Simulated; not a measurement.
# Dielectric response of LiF (001) films, part 4 of 6

Wanted: ε of rocksalt LiF (001) by finite fields on slabs, and the band edges against the vacuum where run.

Plane-wave DFT, PBEsol, built-in PAW (the session's first sound run).

So far, gap on the k-mesh (eV): step 2 (relaxation, 6 atoms, units 3) 6.94; step 16 (the relaxed film, single point, 10 atoms, units 5) 6.98; step 17 (atoms held, 10 atoms, units 5, field 0.05 V/Å) 6.71; step 18 (single point, 10 atoms, units 5, field -0.05 V/Å) 6.71; step 20 (field on, atoms free, 10 atoms, units 5, field 0.05 V/Å) 6.88.

## (21) Relaxing in the field, 10 atoms, units 5, field -0.05 V/Å

The opposite sign, again from the field-free geometry; the difference of the two cancels what relaxes without a field.

Input file input.yaml:

```yaml
crystal:
  lattice:
    - [2.84964033, 0.0, 0.0]
    - [0.0, 2.84964033, 0.0]
    - [0.0, 0.0, 26.06]
  atoms:
    - { symbol: Li, position: [0.5, 0.5, 0.3486362614] }
    - { symbol: F, position: [0.0, 0.0, 0.346131603] }
    - { symbol: Li, position: [0.0, 0.0, 0.4230764172] }
    - { symbol: F, position: [0.5, 0.5, 0.4235524999] }
    - { symbol: Li, position: [0.5, 0.5, 0.5000000002] }
    - { symbol: F, position: [0.0, 0.0, 0.5] }
    - { symbol: Li, position: [0.0, 0.0, 0.5769235825] }
    - { symbol: F, position: [0.5, 0.5, 0.5764474991] }
    - { symbol: Li, position: [0.5, 0.5, 0.6513637393] }
    - { symbol: F, position: [0.0, 0.0, 0.6538683974] }
kpoints:
  mp_grid: { grid: [10, 10, 1] }
hamiltonian:
  xc: pbesol
scf:
  occupations: { method: fixed }
  convergence: { dr2_threshold: 1.0e-10 }
efield:
  axis: 3
  dipole_correction: true
  ramp_position: 0.97
  ramp_width: 0.06
  amplitude: -0.05
relax:
  f_tol: 0.0006
  max_steps: 70
output:
  write_potential: true
  write_density: true
  volumetric_format: npy
```

Command:

```
$ dft run input.yaml --threads 4 --pin off --max-ram 8192MiB --backend cpu --events-out ev --progress --plain --runs-dir out
```

Numbers of over 12 decimals in the logs are rounded to 6 here.

Log:

```text
[...]
Crystal: 10 atoms, lattice volume = 211.619 Å³
Basis set: ecut = 420 eV, 4139 PW (Γ), exchange–correlation on 40×40×360 points (8 copies of the dense FFT grid, shifted against one another)
Bands: 35, of which v1, the nominal top of the filled ones, is band 25 counted from 1 (24 counted from 0)
Symmetry: 8 space group operations
k-points: 21 of 100
[...]
- { symbol: Li, position: [0.5, 0.5, 0.348557] }
    - { symbol: F, position: [0, 0.0, 0.346218] }
    - { symbol: Li, position: [0, 0.0, 0.423014] }
    - { symbol: F, position: [0.5, 0.5, 0.423603] }
    - { symbol: Li, position: [0.5, 0.5, 0.499931] }
    - { symbol: F, position: [0, 0.0, 0.500060] }
    - { symbol: Li, position: [0, 0.0, 0.576862] }
    - { symbol: F, position: [0.5, 0.5, 0.576503] }
    - { symbol: Li, position: [0.5, 0.5, 0.651294] }
    - { symbol: F, position: [0, 0.0, 0.653959] }
[key lines of the parts left out:]
SCF converged after 5 iterations
Free energy (F): -5032.412419 eV
Fermi energy:    -4.313684 eV
Dipole field:    D = -0.018178 V/Å  (p = -0.021259 e·Å, saw-weighted, corrected)
```

Elapsed: 20 s, on 4 threads of Arm Neoverse N1, shared host; peak memory 0.51 GiB.

Hardly anything moved in the relaxation; the energy changed by under 0.2 meV an atom.

The relaxation took 4 steps and lowered the energy by 2.2e-4 eV; the largest force on the free atoms ends at 4.0e-4 eV/Å.

The dipole is -0.0213 e·Å, and the gap on the mesh 6.878 eV.

## (22) Response with the atoms relaxed, 10 atoms, units 5

This step: plane-wave DFT, PBEsol, built-in PAW; response to a field along the normal, atoms relaxed.

Local field over the applied field, running mean. From the potentials at -0.05 and 0.05 V/Å; running mean over 2.015 Å, taken twice. Table of local field over applied field by z:

| z (Å) | local field over applied field |
| --- | --- |
| 5 | 0.999 |
| 6 | 0.983 |
| 7 | 0.804 |
| 8 | 0.478 |
| 9 | 0.200 |
| 10 | 0.0605 |
| 11 | 0.0816 |
| 12 | 0.123 |
| 13 | 0.118 |
| 14 | 0.122 |
| 15 | 0.0852 |
| 16 | 0.0632 |
| 17 | 0.186 |
| 18 | 0.453 |
| 19 | 0.790 |
| 20 | 0.981 |
| 21 | 0.999 |
| 22 | 1.000 |

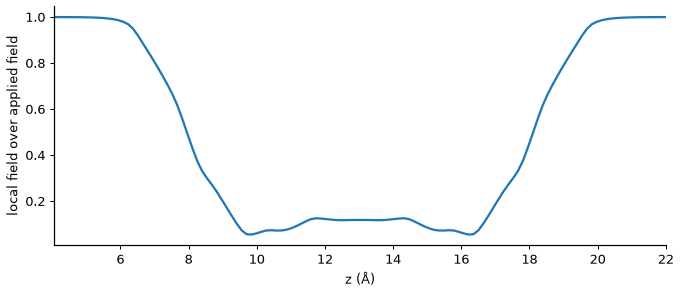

Local field over applied field, plotted against z.

The induced dipole is that of a conductor 9.47 Å thick.

## (23) Relaxing the film, 12 atoms, units 6

This step: plane-wave DFT, PBEsol, built-in PAW.

System of this step: LiF (001), 6 units. The cell holds 12 atoms: 6 Li and 6 F. Its edges and angles: a = 2.850 Å, b = 2.850 Å, c = 28.075 Å, α = 90.0°, β = 90.0°, γ = 90.0°. It derives from LiF (rocksalt LiF). Vacuum lies along c.

The next thickness, treated alike, so that differences show the interior and the faces cancel.

Input file input.yaml:

```yaml
crystal:
  lattice:
    - [2.84964033, 0.0, 0.0]
    - [0.0, 2.84964033, 0.0]
    - [0.0, 0.0, 28.075]
  atoms:
    - { symbol: Li, position: [0.5, 0.5, 0.320569902] }
    - { symbol: F, position: [0.0, 0.0, 0.320569902] }
    - { symbol: Li, position: [0.0, 0.0, 0.3923419412] }
    - { symbol: F, position: [0.5, 0.5, 0.3923419412] }
    - { symbol: Li, position: [0.5, 0.5, 0.4641139804] }
    - { symbol: F, position: [0.0, 0.0, 0.4641139804] }
    - { symbol: Li, position: [0.0, 0.0, 0.5358860196] }
    - { symbol: F, position: [0.5, 0.5, 0.5358860196] }
    - { symbol: Li, position: [0.5, 0.5, 0.6076580588] }
    - { symbol: F, position: [0.0, 0.0, 0.6076580588] }
    - { symbol: Li, position: [0.0, 0.0, 0.679430098] }
    - { symbol: F, position: [0.5, 0.5, 0.679430098] }
kpoints:
  mp_grid: { grid: [10, 10, 1] }
hamiltonian:
  xc: pbesol
scf:
  occupations: { method: fixed }
  convergence: { dr2_threshold: 1.0e-09 }
efield:
  axis: 3
  dipole_correction: true
  ramp_position: 0.97
  ramp_width: 0.06
relax:
  f_tol: 0.003
  max_steps: 100
output:
  write_potential: true
  write_density: true
  volumetric_format: npy
```

Log:

```text
[...]
Crystal: 12 atoms, lattice volume = 227.982 Å³
Basis set: ecut = 420 eV, 4481 PW (Γ), exchange–correlation on 40×40×384 points (8 copies of the dense FFT grid, shifted against one another)
Bands: 42, of which v1, the nominal top of the filled ones, is band 30 counted from 1 (29 counted from 0)
Symmetry: 8 space group operations
k-points: 21 of 100
[...]
- { symbol: F, position: [0.5, 0.5, 0.393496] }
    - { symbol: Li, position: [0.5, 0.5, 0.464516] }
    - { symbol: F, position: [0, 0.0, 0.464421] }
    - { symbol: Li, position: [0, 0.0, 0.535484] }
    - { symbol: F, position: [0.5, 0.5, 0.535579] }
    - { symbol: Li, position: [0.5, 0.5, 0.606967] }
    - { symbol: F, position: [0, 0.0, 0.606504] }
    - { symbol: Li, position: [0, 0.0, 0.676044] }
    - { symbol: F, position: [0.5, 0.5, 0.678372] }
[key lines of the parts left out:]
SCF converged after 6 iterations
Free energy (F): -6038.968230 eV
Fermi energy:    -3.949388 eV
Dipole field:    D = 0.000000 V/Å  (p = 0.000000 e·Å, saw-weighted, corrected)
Work function:   Φ+ = 7.6831 eV   Φ− = 7.6833 eV
```

The job ended after 33 s (4 threads; peak memory 0.59 GiB; 2.1 min of CPU time).

The steps of the relaxation:

| step | energy less that of the first step (eV) | largest force component (eV/Å) |
| --- | --- | --- |
| 1 | 0.0000 | 0.3355 |
| 2 | -0.0185 | 0.1193 |
| 3 | -0.0230 | 0.0316 |
| 4 | -0.0241 | 0.0028 |
| 5 | -0.0242 | 0.0010 |

Forces are held to the 8 operations that the run works with; a distortion that breaks them can't arise in this run.

The atoms that moved most (Å):

| atom | dx | dy | dz | length |
| --- | --- | --- | --- | --- |
| Li1 | 0.000 | 0.000 | 0.095 | 0.095 |
| Li11 | 0.000 | 0.000 | -0.095 | 0.095 |
| F10 | 0.000 | 0.000 | -0.032 | 0.032 |
| F4 | 0.000 | 0.000 | 0.032 | 0.032 |
| F12 | 0.000 | 0.000 | -0.030 | 0.030 |
| F2 | 0.000 | 0.000 | 0.030 | 0.030 |
| Li3 | 0.000 | 0.000 | 0.019 | 0.019 |
| Li9 | 0.000 | 0.000 | -0.019 | 0.019 |

The relaxation took 5 steps and lowered the energy by 0.024 eV; the largest force on the free atoms ends at 9.5e-4 eV/Å.

The gap is 6.98 eV, with the valence edge 7.68 eV and the conduction edge 0.70 eV under the upper vacuum level.

## (24) The relaxed film, single point, 12 atoms, units 6

The next thickness, treated alike, so that differences show the interior and the faces cancel.

input.yaml, the sections that differ from step 23:

```yaml
crystal:
  lattice:
    - [2.84964033, 0.0, 0.0]
    - [0.0, 2.84964033, 0.0]
    - [0.0, 0.0, 28.075]
  atoms:
    - { symbol: Li, position: [0.5, 0.5, 0.3239558645] }
    - { symbol: F, position: [0.0, 0.0, 0.3216275042] }
    - { symbol: Li, position: [0.0, 0.0, 0.393033475] }
    - { symbol: F, position: [0.5, 0.5, 0.3934960669] }
    - { symbol: Li, position: [0.5, 0.5, 0.4645157544] }
    - { symbol: F, position: [0.0, 0.0, 0.4644210518] }
    - { symbol: Li, position: [0.0, 0.0, 0.5354842457] }
    - { symbol: F, position: [0.5, 0.5, 0.5355789459] }
    - { symbol: Li, position: [0.5, 0.5, 0.6069665255] }
    - { symbol: F, position: [0.0, 0.0, 0.606503932] }
    - { symbol: Li, position: [0.0, 0.0, 0.6760441384] }
    - { symbol: F, position: [0.5, 0.5, 0.6783724958] }
output:
  eigenvalues: true
  write_potential: true
  write_density: true
  volumetric_format: npy
# kpoints, hamiltonian, scf, efield: as in step 23
# relax: removed
```

Log:

```text
[...]
Crystal: 12 atoms, lattice volume = 227.982 Å³
Basis set: ecut = 420 eV, 4481 PW (Γ)
Bands: 42, of which v1, the nominal top of the filled ones, is band 30 counted from 1 (29 counted from 0)
Symmetry: 8 space group operations
k-points: 21 of 100
[...]
k-point 1: bands = [... 26 lower, -4.1742, -4.0812, -4.0706, -4.0294, 3.2111, 3.2249, 4.0687, 4.7202, ... 8 higher]
  k-point 2: bands = [... 26 lower, -4.1874, -4.1502, -4.0339, -4.0105, 3.7335, 3.7452, 4.6178, 5.2611, ... 8 higher]
  k-point 20: bands = [... 26 lower, -4.9674, -4.9674, -4.3471, -4.3471, 10.5264, 10.5264, 10.5724, 10.5724, ... 8 higher]
[key lines of the parts left out:]
SCF converged after 9 iterations
Free energy (F): -6038.968359 eV
Fermi energy:    -3.949401 eV
Dipole field:    D = 0.000000 V/Å  (p = 0.000000 e·Å, saw-weighted, corrected)
Work function:   Φ+ = 7.6832 eV   Φ− = 7.6834 eV
```

Elapsed: 11 s, on 4 threads; peak memory 0.61 GiB.

The gap is 6.98 eV, with the valence edge 7.68 eV and the conduction edge 0.70 eV under the upper vacuum level.

## (25) Single point, 12 atoms, units 6, field 0.05 V/Å

Changes to input.yaml since step 24:

```diff
@@ -24,3 +24,3 @@
   occupations: { method: fixed }
-  convergence: { dr2_threshold: 1.0e-09 }
+  convergence: { dr2_threshold: 1.0e-10 }
 efield:
@@ -30,4 +30,4 @@
   ramp_width: 0.06
+  amplitude: 0.05
 output:
-  eigenvalues: true
   write_potential: true
```

Log:

```text
[...]
Crystal: 12 atoms, lattice volume = 227.982 Å³
Basis set: ecut = 420 eV, 4481 PW (Γ)
Bands: 42, of which v1, the nominal top of the filled ones, is band 30 counted from 1 (29 counted from 0)
Symmetry: 8 space group operations
k-points: 21 of 100
[...]
k-point 0: bands = [... 26 lower, -4.1418, -4.1367, -3.9619, -3.9619, 2.8243, 3.2473, 3.7605, 4.6231, ... 8 higher]
  k-point 1: bands = [... 26 lower, -4.1490, -4.1325, -4.0375, -3.9495, 3.0030, 3.4258, 3.9446, 4.8066, ... 8 higher]
  k-point 2: bands = [... 26 lower, -4.2126, -4.1128, -4.0968, -3.9172, 3.5265, 3.9456, 4.4919, 5.3482, ... 8 higher]
  k-point 20: bands = [... 26 lower, -4.9564, -4.9552, -4.4663, -4.2277, 10.3625, 10.4972, 10.4972, 10.6329, ... 8 higher]
[key lines of the parts left out:]
SCF converged after 12 iterations
Free energy (F): -6038.968728 eV
Fermi energy:    -3.829922 eV
Dipole field:    D = 0.011702 V/Å  (p = 0.014743 e·Å, saw-weighted, corrected)
```

Wall time 13 s (4 threads); peak memory 0.59 GiB; 48 s of CPU time.

The dipole is 0.0147 e·Å, and the gap on the mesh 6.654 eV.

## (26) Atoms held, 12 atoms, units 6, field -0.05 V/Å

Changes to input.yaml since step 25:

```diff
@@ -30,3 +30,3 @@
   ramp_width: 0.06
-  amplitude: 0.05
+  amplitude: -0.05
 output:
```

Log:

```text
[...]
Crystal: 12 atoms, lattice volume = 227.982 Å³
Basis set: ecut = 420 eV, 4481 PW (Γ)
Bands: 42, of which v1, the nominal top of the filled ones, is band 30 counted from 1 (29 counted from 0)
Symmetry: 8 space group operations
k-points: 21 of 100
[...]
k-point 0: bands = [... 26 lower, -4.1418, -4.1367, -3.9619, -3.9619, 2.8243, 3.2473, 3.7605, 4.6231, ... 8 higher]
  k-point 1: bands = [... 26 lower, -4.1490, -4.1325, -4.0375, -3.9495, 3.0030, 3.4258, 3.9446, 4.8066, ... 8 higher]
  k-point 2: bands = [... 26 lower, -4.2126, -4.1128, -4.0968, -3.9172, 3.5265, 3.9456, 4.4919, 5.3482, ... 8 higher]
  k-point 20: bands = [... 26 lower, -4.9564, -4.9552, -4.4663, -4.2277, 10.3625, 10.4972, 10.4972, 10.6329, ... 8 higher]
[key lines of the parts left out:]
SCF converged after 12 iterations
Free energy (F): -6038.968728 eV
Fermi energy:    -3.829920 eV
Dipole field:    D = -0.011702 V/Å  (p = -0.014743 e·Å, saw-weighted, corrected)
```

It took 12 s on 4 threads; peak memory 0.6 GiB; 47 s of CPU time.

The dipole is -0.0147 e·Å, and the gap on the mesh 6.654 eV.

## (27) Response with the atoms held, 12 atoms, units 6

This step: plane-wave DFT, PBEsol, built-in PAW; response to a field along the normal, atoms held.

Local field over the applied field, running mean. From the potentials at -0.05 and 0.05 V/Å; running mean over 2.015 Å, taken twice. Local field over applied field against z:

| z (Å) | local field over applied field |
| --- | --- |
| 6 | 0.986 |
| 8 | 0.694 |
| 10 | 0.466 |
| 12 | 0.481 |
| 14 | 0.480 |
| 16 | 0.481 |
| 18 | 0.467 |
| 20 | 0.677 |
| 22 | 0.984 |

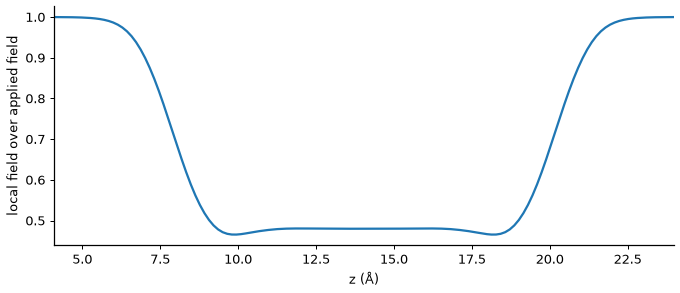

Local field over applied field, plotted against z.

The induced dipole is that of a conductor 6.57 Å thick.

## (28) Relaxing the film, 16 atoms, units 8

This step: plane-wave DFT, PBEsol, built-in PAW.

System of this step: LiF (001), 8 units. The cell holds 16 atoms: 8 Li and 8 F. Its edges and angles: a = 2.850 Å, b = 2.850 Å, c = 32.105 Å, α = 90.0°, β = 90.0°, γ = 90.0°. It derives from LiF (rocksalt LiF). Vacuum lies along c.

The next thickness, treated alike, so that differences show the interior and the faces cancel.

Input file input.yaml:

```yaml
crystal:
  lattice:
    - [2.84964033, 0.0, 0.0]
    - [0.0, 2.84964033, 0.0]
    - [0.0, 0.0, 32.105]
  atoms:
    - { symbol: Li, position: [0.5, 0.5, 0.2803301666] }
    - { symbol: F, position: [0.0, 0.0, 0.2803301666] }
    - { symbol: Li, position: [0.0, 0.0, 0.3430929762] }
    - { symbol: F, position: [0.5, 0.5, 0.3430929762] }
    - { symbol: Li, position: [0.5, 0.5, 0.4058557857] }
    - { symbol: F, position: [0.0, 0.0, 0.4058557857] }
    - { symbol: Li, position: [0.0, 0.0, 0.4686185952] }
    - { symbol: F, position: [0.5, 0.5, 0.4686185952] }
    - { symbol: Li, position: [0.5, 0.5, 0.5313814048] }
    - { symbol: F, position: [0.0, 0.0, 0.5313814048] }
    - { symbol: Li, position: [0.0, 0.0, 0.5941442143] }
    - { symbol: F, position: [0.5, 0.5, 0.5941442143] }
    - { symbol: Li, position: [0.5, 0.5, 0.6569070238] }
    - { symbol: F, position: [0.0, 0.0, 0.6569070238] }
    - { symbol: Li, position: [0.0, 0.0, 0.7196698334] }
    - { symbol: F, position: [0.5, 0.5, 0.7196698334] }
kpoints:
  mp_grid: { grid: [10, 10, 1] }
hamiltonian:
  xc: pbesol
scf:
  occupations: { method: fixed }
  convergence: { dr2_threshold: 1.0e-09 }
efield:
  axis: 3
  dipole_correction: true
  ramp_position: 0.97
  ramp_width: 0.06
relax:
  f_tol: 0.003
  max_steps: 100
output:
  write_potential: true
  write_density: true
  volumetric_format: npy
```

Log:

```text
[...]
Crystal: 16 atoms, lattice volume = 260.707 Å³
Basis set: ecut = 420 eV, 5135 PW (Γ), exchange–correlation on 40×40×432 points (8 copies of the dense FFT grid, shifted against one another)
Bands: 56, of which v1, the nominal top of the filled ones, is band 40 counted from 1 (39 counted from 0)
Symmetry: 8 space group operations
k-points: 21 of 100
[...]
- { symbol: F, position: [0.5, 0.5, 0.468918] }
    - { symbol: Li, position: [0.5, 0.5, 0.531096] }
    - { symbol: F, position: [0, 0.0, 0.531082] }
    - { symbol: Li, position: [0, 0.0, 0.593213] }
    - { symbol: F, position: [0.5, 0.5, 0.593281] }
    - { symbol: Li, position: [0.5, 0.5, 0.655711] }
    - { symbol: F, position: [0, 0.0, 0.655306] }
    - { symbol: Li, position: [0, 0.0, 0.716112] }
    - { symbol: F, position: [0.5, 0.5, 0.718151] }
[key lines of the parts left out:]
SCF converged after 7 iterations
Free energy (F): -8052.080858 eV
Fermi energy:    -3.328522 eV
Dipole field:    D = -0.000000 V/Å  (p = -0.000000 e·Å, saw-weighted, corrected)
Work function:   Φ+ = 7.6838 eV   Φ− = 7.6838 eV
```

The job ended after 56 s (4 threads; peak memory 0.71 GiB; 3.6 min of CPU time).

The relaxation took 5 steps and lowered the energy by 0.025 eV; the largest force on the free atoms ends at 0.0014 eV/Å.

The gap is 6.98 eV, with the valence edge 7.68 eV and the conduction edge 0.70 eV under the upper vacuum level.

## (29) Single point on the relaxed film, 16 atoms, units 8

The next thickness, treated alike, so that differences show the interior and the faces cancel.

Input file input.yaml:

```yaml
crystal:
  lattice:
    - [2.84964033, 0.0, 0.0]
    - [0.0, 2.84964033, 0.0]
    - [0.0, 0.0, 32.105]
  atoms:
    - { symbol: Li, position: [0.5, 0.5, 0.2838875744] }
    - { symbol: F, position: [0.0, 0.0, 0.2818486726] }
    - { symbol: Li, position: [0.0, 0.0, 0.344289015] }
    - { symbol: F, position: [0.5, 0.5, 0.3446937896] }
    - { symbol: Li, position: [0.5, 0.5, 0.4067873607] }
    - { symbol: F, position: [0.0, 0.0, 0.4067191694] }
    - { symbol: Li, position: [0.0, 0.0, 0.4689036231] }
    - { symbol: F, position: [0.5, 0.5, 0.468917526] }
    - { symbol: Li, position: [0.5, 0.5, 0.5310963742] }
    - { symbol: F, position: [0.0, 0.0, 0.5310824744] }
    - { symbol: Li, position: [0.0, 0.0, 0.5932126374] }
    - { symbol: F, position: [0.5, 0.5, 0.5932808325] }
    - { symbol: Li, position: [0.5, 0.5, 0.6557109837] }
    - { symbol: F, position: [0.0, 0.0, 0.655306212] }
    - { symbol: Li, position: [0.0, 0.0, 0.7161124257] }
    - { symbol: F, position: [0.5, 0.5, 0.7181513292] }
kpoints:
  mp_grid: { grid: [10, 10, 1] }
hamiltonian:
  xc: pbesol
scf:
  occupations: { method: fixed }
  convergence: { dr2_threshold: 1.0e-09 }
efield:
  axis: 3
  dipole_correction: true
  ramp_position: 0.97
  ramp_width: 0.06
output:
  eigenvalues: true
  write_potential: true
  write_density: true
  volumetric_format: npy
```

Log:

```text
[...]
Crystal: 16 atoms, lattice volume = 260.707 Å³
Basis set: ecut = 420 eV, 5135 PW (Γ)
Bands: 56, of which v1, the nominal top of the filled ones, is band 40 counted from 1 (39 counted from 0)
Symmetry: 8 space group operations
k-points: 21 of 100
[...]
k-point 1: bands = [... 36 lower, -3.4955, -3.4642, -3.4329, -3.4128, 3.8346, 3.8473, 4.7030, 5.3451, ... 12 higher]
  k-point 2: bands = [... 36 lower, -3.5222, -3.5221, -3.4035, -3.3946, 4.3566, 4.3678, 5.2520, 5.8880, ... 12 higher]
  k-point 20: bands = [... 36 lower, -4.3099, -4.3099, -3.7260, -3.7260, 11.1469, 11.1469, 11.1959, 11.1959, ... 12 higher]
[key lines of the parts left out:]
SCF converged after 9 iterations
Free energy (F): -8052.081046 eV
Fermi energy:    -3.328504 eV
Dipole field:    D = -0.000000 V/Å  (p = -0.000000 e·Å, saw-weighted, corrected)
Work function:   Φ+ = 7.6838 eV   Φ− = 7.6839 eV
```

Elapsed: 19 s, on 4 threads; peak memory 0.77 GiB; 72 s of CPU time.

The gap is 6.98 eV, with the valence edge 7.68 eV and the conduction edge 0.70 eV under the upper vacuum level.

## (30) Atoms held, 16 atoms, units 8, field 0.05 V/Å

Changes to input.yaml since step 29:

```diff
@@ -28,3 +28,3 @@
   occupations: { method: fixed }
-  convergence: { dr2_threshold: 1.0e-09 }
+  convergence: { dr2_threshold: 1.0e-10 }
 efield:
@@ -34,4 +34,4 @@
   ramp_width: 0.06
+  amplitude: 0.05
 output:
-  eigenvalues: true
   write_potential: true
```

Log:

```text
[...]
Crystal: 16 atoms, lattice volume = 260.707 Å³
Basis set: ecut = 420 eV, 5135 PW (Γ)
Bands: 56, of which v1, the nominal top of the filled ones, is band 40 counted from 1 (39 counted from 0)
Symmetry: 8 space group operations
k-points: 21 of 100
[...]
k-point 0: bands = [... 36 lower, -3.5009, -3.4656, -3.2931, -3.2931, 3.4000, 3.9176, 4.3671, 5.2585, ... 12 higher]
  k-point 1: bands = [... 36 lower, -3.4946, -3.4766, -3.3705, -3.2807, 3.5787, 4.0961, 4.5511, 5.4431, ... 12 higher]
  k-point 2: bands = [... 36 lower, -3.5527, -3.4844, -3.4286, -3.2484, 4.1020, 4.6159, 5.0979, 5.9870, ... 12 higher]
  k-point 20: bands = [... 36 lower, -4.2813, -4.2740, -3.8931, -3.5588, 10.9351, 11.0701, 11.0701, 11.2162, ... 12 higher]
[key lines of the parts left out:]
SCF converged after 12 iterations
Free energy (F): -8052.081531 eV
Fermi energy:    -3.161084 eV
Dipole field:    D = 0.013464 V/Å  (p = 0.019398 e·Å, saw-weighted, corrected)
```

The job ended after 21 s (4 threads; peak memory 0.75 GiB).

The dipole is 0.0194 e·Å, and the gap on the mesh 6.561 eV.

(Part 4 of 6 ends here.)

[Logs are printed without paths, hosts, clocks, repeated set-up lines and the standing remarks that a program may print on its own settings, such as how far it seeks lower states.]

[Hosts, paths, dates, database ids (printed as entryN), source tags and the programs' standing remarks are cut or masked in the printed files.]

[Maps of the electrostatic potential energy from the program leave out the sawtooth potential of an applied field or a dipole correction, so their vacuum need not be flat; planar profiles and work functions include it.]
